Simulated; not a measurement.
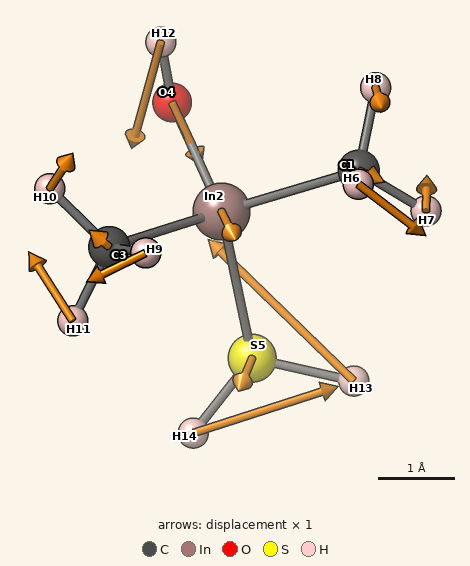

A relaxation of C2H9InOS (coarse preliminary run). The starting structure is drawn; orange arrows show the displacements, at their true length. The two geometries are superimposed by the best rigid fit.

A ball-and-stick model, seen at a tilt.

The start comes from a force field.

The calculation used an electronic-structure code, RKS PBE-D4/def2-SVP.

The input:
```yaml
crystal:
  periodic: [false, false, false]
  atoms:
    - {symbol: C, position_ang: [-0.424700, 1.874100, 0.139300]}
    - {symbol: In, position_ang: [-0.385600, -0.241600, -0.237900]}
    - {symbol: C, position_ang: [0.631500, -1.210700, 1.409000]}
    - {symbol: O, position_ang: [-2.174500, -0.965500, -0.384100]}
    - {symbol: S, position_ang: [0.816100, -0.661400, -2.309000]}
    - {symbol: H, position_ang: [0.184000, 2.192000, 0.982000]}
    - {symbol: H, position_ang: [-0.104600, 2.462500, -0.774500]}
    - {symbol: H, position_ang: [-1.479200, 2.226700, 0.354900]}
    - {symbol: H, position_ang: [1.152400, -0.423900, 2.098300]}
    - {symbol: H, position_ang: [-0.061400, -1.786600, 2.054000]}
    - {symbol: H, position_ang: [1.426300, -1.898700, 1.040400]}
    - {symbol: H, position_ang: [-2.645000, -0.756600, 0.509900]}
    - {symbol: H, position_ang: [1.158800, 0.568100, -2.848500]}
    - {symbol: H, position_ang: [1.893000, -1.407500, -2.004900]}
basis:
  gaussian: {orbitals: def2-SVP}
hamiltonian: {xc: pbe, dispersion: d4}
relax: {f_tol: 0.03, max_steps: 200}
```

Command:
```bash
dft run in.yaml --threads 4 --pin off --events-out ev --progress --plain --max-ram 11315MiB
```

Q: Atoms of which element are displaced furthest, and by how much?

A: Hydrogen: up to 2.75 Å, against 1.00 Å for oxygen.

Q: What did the optimiser do to the structure, and how much energy did it gain?

A: After 49 accepted moves (59 points after the start) the energy has fallen by 61.2 kcal/mol. The largest force component goes from 3.6 to 0.025 eV/Å. The line search rejected the trial steps at points 6, 9, 12, 18, 25, 31, 32, 35 and more of the run, counted from 0. The forces were under the threshold at step 7 (counted from 0), but the run went on from there. The atom that moves furthest after the best rigid fit is H13 (2.75 Å). Largest moves by element: H 2.75 Å, O 1.00 Å, In 0.86 Å, S 0.77 Å, C 0.42 Å. Some distances before and after: O4–H13 4.420 → 1.004 Å, S5–H13 1.386 → 2.289 Å, In2–O4 1.935 → 2.448 Å, In2–S5 2.431 → 2.533 Å. New bonds form, among them: O4–H13 (4.42 → 1.00 Å). Bonds break, among them: S5–H13 (1.39 → 2.29 Å). Among the angles between lasting bonds that change: O4–In2–S5 109.1° → 77.0°, C1–In2–C3 108.4° → 135.9°, In2–S5–H14 107.4° → 93.5°. Among other motions, groups turn about In2–O4 by about 75°.

Timing: the run behind this (14 atoms in its input) needed 1.7 min of wall time on 4 threads of Intel Xeon Platinum 8259CL. The host was shared with other jobs. The program was a development build.
